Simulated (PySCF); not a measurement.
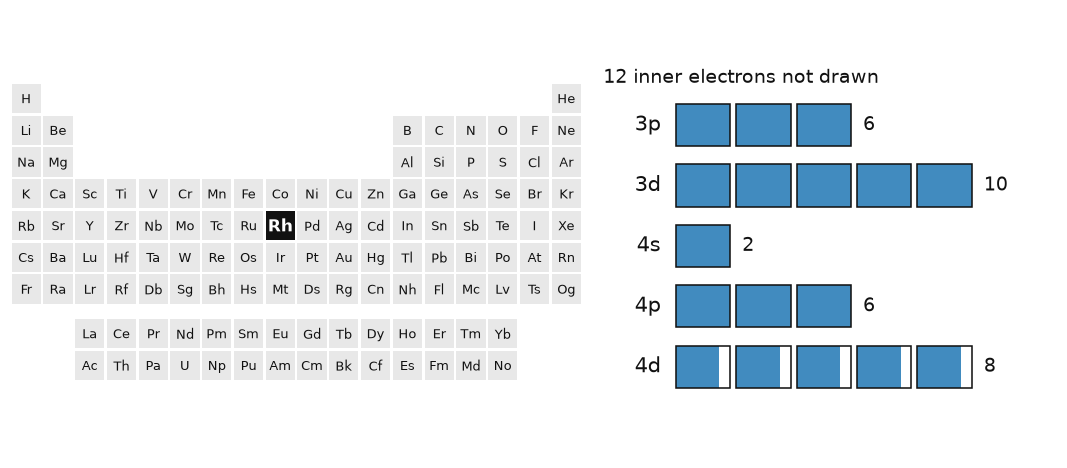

*Left, the place of rhodium in the periodic table; right, the outer shells of the nominal configuration: a box for each of the 2l + 1 orbitals, shaded by the share of the shell that is filled, with the electron count at the right.*

Atomic calculation for Rh⁺

System: Rh⁺, configuration 1s2 2s2 2p6 3s2 3p6 3d10 4s2 4p6 4d8, multiplicity 3.
Method: unrestricted PBE, x2c-TZVPPall plus 1 even-tempered diffuse shell per l, spin-free X2C-1e, Gaussian nucleus (PySCF).

### Input file
```python
from pyscf import gto, scf, dft, mp, cc
import basis_set_exchange as bse
mol = gto.M(atom="Rh 0 0 0", charge=1, spin=2, symmetry="D2h",
            basis=gto.basis.parse(bse.get_basis("x2c-TZVPPall", elements=["Rh"], fmt="nwchem", augment_diffuse=1)),
            nucmod="G")
mf = dft.UKS(mol, xc="PBE").sfx2c1e()
mf.irrep_nelec = {'Ag': (8, 6), 'B1g': (2, 2), 'B2g': (2, 2), 'B3g': (2, 2), 'B1u': (3, 3), 'B2u': (3, 3), 'B3u': (3, 3)}
mf.kernel()
```

The script is an equivalent of what the driver set up; the driver started from orbitals of its own, so the log can be shorter than this script's would be, and it computed the properties (radii, ⟨L²⟩, response) afterwards. It held the occupations shell by shell, which the script's counts by irreducible representation don't always enforce.

Hardware: 1 CPU thread, shared host.

### Log (extracts)
```
damping factor = 0
level_shift factor = 0
DIIS = <class 'pyscf.scf.diis.CDIIS'>
diis_start_cycle = 1
diis_space = 10
diis_damp = 0
SCF conv_tol = 1e-09
SCF conv_tol_grad = None
number electrons alpha = 23  beta = 21
XC functionals = PBE
    J. P. Perdew, K. Burke, and M. Ernzerhof.,  Phys. Rev. Lett. 77, 3865 (1996)
    J. P. Perdew, K. Burke, and M. Ernzerhof.,  Phys. Rev. Lett. 78, 1396 (1997)
    J. P. Perdew, K. Burke, and M. Ernzerhof.,  Phys. Rev. Lett. 77, 3865 (1996)
    J. P. Perdew, K. Burke, and M. Ernzerhof.,  Phys. Rev. Lett. 78, 1396 (1997)
cycle= 1 E= -4782.91727133216  delta_E= -0.0146  |g|= 0.084  |ddm|= 0.147
cycle= 2 E= -4782.91605576052  delta_E= 0.00122  |g|= 0.108  |ddm|= 0.0708
cycle= 3 E= -4782.91833729677  delta_E= -0.00228  |g|= 0.0106  |ddm|= 0.0498
cycle= 4 E= -4782.91836200703  delta_E= -2.47e-05  |g|= 0.000446  |ddm|= 0.00524
cycle= 5 E= -4782.91836206774  delta_E= -6.07e-08  |g|= 0.000106  |ddm|= 0.000261
cycle= 6 E= -4782.91836207123  delta_E= -3.5e-09  |g|= 2.54e-06  |ddm|= 5.22e-05
cycle= 7 E= -4782.91836207123  delta_E= 3.64e-12  |g|= 5.39e-08  |ddm|= 1.6e-06
converged SCF energy = -4782.91836207123  <S^2> = 2.0009606  2S+1 = 3.0006404
```

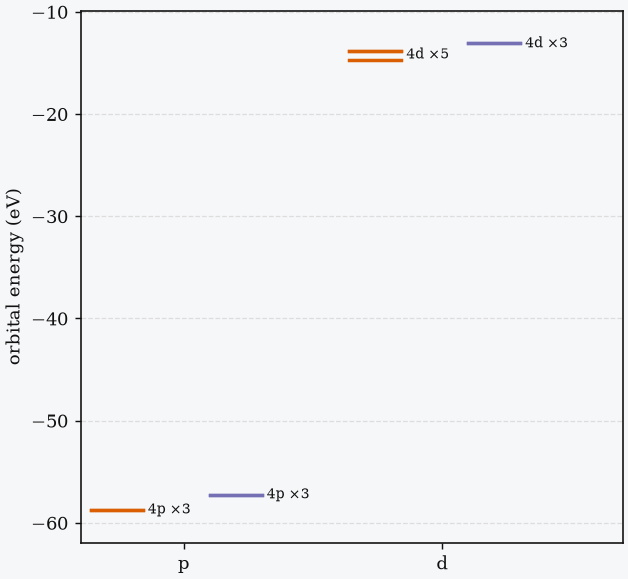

*Orbital energies of the mean field, from the top down to −58.7 eV, by angular momentum, α spin at the left of each column and β at the right; ×n counts the orbitals under one label.*

The highest filled orbital is 4d β at −13.1 eV, the lowest empty one d β at −12.2 eV.

### Key numbers

- outcome: converged
- total energy: −4782.9184 hartree
- ⟨S²⟩: 2.001
- ⟨L²⟩: 12.01
- SCF iterations: 7
- CPU time: 5 s (integrals apart)
